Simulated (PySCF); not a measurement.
Run report: CH₃NO, excited-state calculation

System: CH₃NO, SMILES NC=O.
Method: TDDFT PBE/aug-cc-pVTZ, vertical, gas phase, core orbitals frozen in the response (PySCF 2.14.0).

The geometry comes from this level: PBE0-D3(BJ)/def2-TZVP.

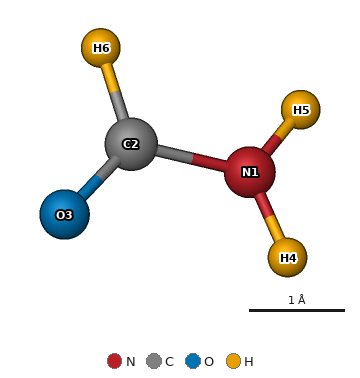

Figure 1. The structure (ball-and-stick view, seen at a tilt; atoms are numbered from 1 in the order of the input). Bond lengths as drawn: C–H 1.11 Å, C–N 1.35 Å, C–O 1.21 Å and H–N 1.00 to 1.01 Å.

Input file
```
{"job": {"kind": "uv", "xc": "PBE", "basis": "aug-cc-pVTZ", "nstates": 14, "ntriplets": 2}, "charge": 0, "multiplicity": 1}
N     -1.119811     0.236152     0.110327
C      0.218210     0.345775    -0.039743
O      0.987408    -0.582135    -0.080221
H     -1.532252    -0.677401     0.197557
H     -1.709104     1.047641     0.137174
H      0.546919     1.399567    -0.124034
```

The first line tells a small driver script what to run in PySCF; the rest is the geometry in Å.

What the program printed
```
coarse grid: 5096 points
cycle   1  E = -169.6292177628  dE =  4.668e-01  |g| = 8.879e-01  |ddm| = 5.086e+00
cycle   2  E = -167.1182635544  dE =  2.511e+00  |g| = 2.976e+00  |ddm| = 4.338e+00
cycle   3  E = -169.7332878156  dE = -2.615e+00  |g| = 4.609e-01  |ddm| = 3.894e+00
cycle   4  E = -169.7632587139  dE = -2.997e-02  |g| = 3.223e-01  |ddm| = 8.645e-01
cycle   5  E = -169.7837220266  dE = -2.046e-02  |g| = 3.271e-02  |ddm| = 3.905e-01
cycle   6  E = -169.7839940873  dE = -2.721e-04  |g| = 8.190e-03  |ddm| = 5.460e-02
cycle   7  E = -169.7840082986  dE = -1.421e-05  |g| = 1.852e-03  |ddm| = 1.200e-02
cycle   8  E = -169.7840089525  dE = -6.538e-07  |g| = 9.438e-04  |ddm| = 4.017e-03
final grid: 49528 points
cycle   9  E = -169.7750072143  dE = -1.066e-05  |g| = 1.796e-02  |ddm| = 1.813e-01
cycle  10  E = -169.7745447369  dE =  4.625e-04  |g| = 5.220e-02  |ddm| = 6.995e-02
cycle  11  E = -169.7750604666  dE = -5.157e-04  |g| = 4.749e-03  |ddm| = 5.402e-02
cycle  12  E = -169.7750655092  dE = -5.043e-06  |g| = 6.885e-04  |ddm| = 6.191e-03
cycle  13  E = -169.7750656204  dE = -1.112e-07  |g| = 1.485e-04  |ddm| = 8.842e-04
cycle  14  E = -169.7750656249  dE = -4.536e-09  |g| = 5.038e-05  |ddm| = 2.165e-04
cycle  15  E = -169.7750656254  dE = -4.960e-10  |g| = 5.001e-06  |ddm| = 5.477e-05
```

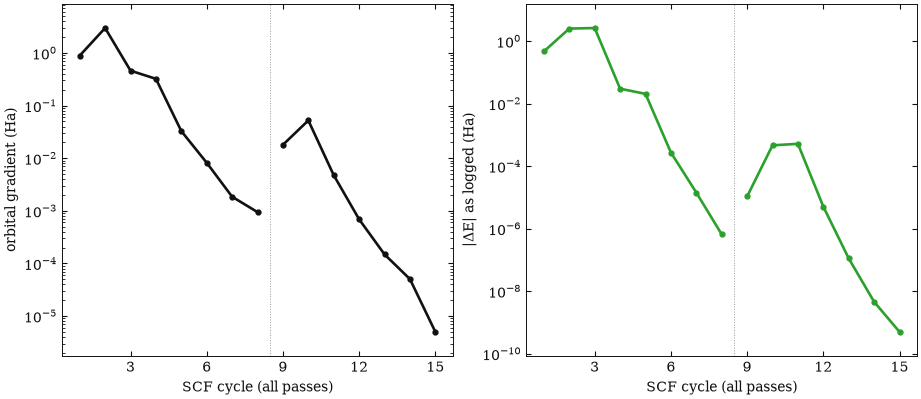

Figure 2. Convergence of the self-consistent field: orbital gradient and size of the energy change against the SCF cycle. The dotted line marks the change from a coarse to the final integration grid. The first 8 cycles use a coarse grid, the final grid takes over at cycle 9, and the field converges after 15 cycles in all.

```
converged SCF energy = -169.7750656254

Static polarisability (au): isotropic 29.720, principal 20.913 30.107 38.138

Singlet excitations
state   eV       nm        f      main configurations
  1   5.3163    233.2   0.02791   H->L 0.97
  2   5.4695    226.7   0.00095   H->L+1 1.00
  3   5.9119    209.7   0.06843   H->L+2 1.00
  4   6.0349    205.4   0.01364   H-1->L 0.99
  5   6.4552    192.1   0.00644   H->L+3 1.00
  6   6.6887    185.4   0.00103   H-1->L+2 1.00
  7   6.9763    177.7   0.01142   H->L+4 1.00
  8   7.2601    170.8   0.00199   H-1->L+3 1.00
  9   7.2674    170.6   0.11285   H-1->L+1 0.47, H->L+5 0.33, H->L+6 0.14
 10   7.4874    165.6   0.02449   H->L+5 0.54, H->L+6 0.39
 11   7.7203    160.6   0.06465   H->L+6 0.31, H-1->L+4 0.28, H->L+7 0.16
 12   7.8336    158.3   0.00164   H-1->L+4 0.69, H->L+7 0.11, H-1->L+1 0.10
 13   7.9339    156.3   0.10738   H->L+7 0.69, H-1->L+1 0.12
 14   8.1537    152.1   0.02294   H->L+8 0.94

Triplet excitations (Tamm-Dancoff, eV): 4.9492 5.1081
```

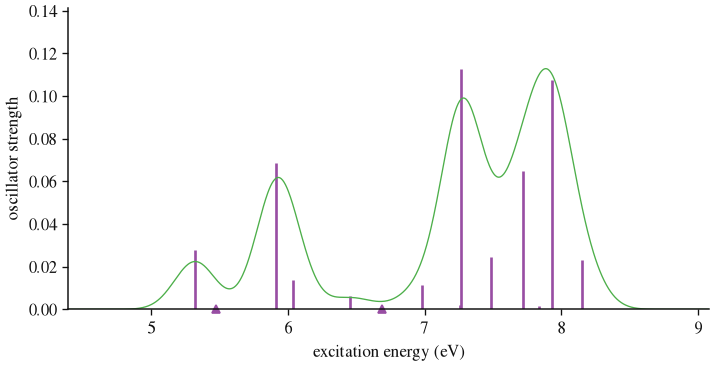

Figure 3. Computed excitations as sticks (degenerate states added up, dark ones marked on the axis), with a Gaussian envelope of 0.35 eV full width at half maximum, scaled to the tallest. Of the 14 states the lowest lies at 5.32 eV (f = 0.028); the strongest line is at 7.27 eV, or 171 nm (f = 0.113).

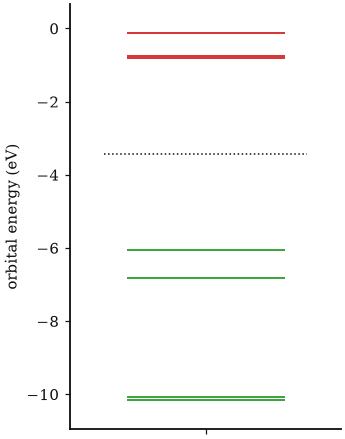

Figure 4. Orbital energies near the frontier; the dotted line parts filled from empty levels, and levels within 0.02 eV of each other stand side by side. Highest filled −6.05 eV, lowest empty −0.82 eV, 5.23 eV apart.

Results in brief

```json
{"quantity": "outcome", "value": "converged"}
{"quantity": "total energy", "value": "−169.775066 hartree"}
{"quantity": "HOMO", "value": "−6.05 eV"}
{"quantity": "LUMO", "value": "−0.82 eV"}
{"quantity": "dipole moment", "value": "3.81 D"}
{"quantity": "mean polarisability", "value": "29.72 a.u."}
{"quantity": "lowest singlet excitation", "value": "5.32 eV"}
{"quantity": "hardware", "value": "4 threads of Arm Neoverse V2, 112 GiB of memory available, shared host"}
{"quantity": "wall time", "value": "7.3 s (CPU time 11 s)"}
{"quantity": "peak memory", "value": "0.7 GiB"}
```
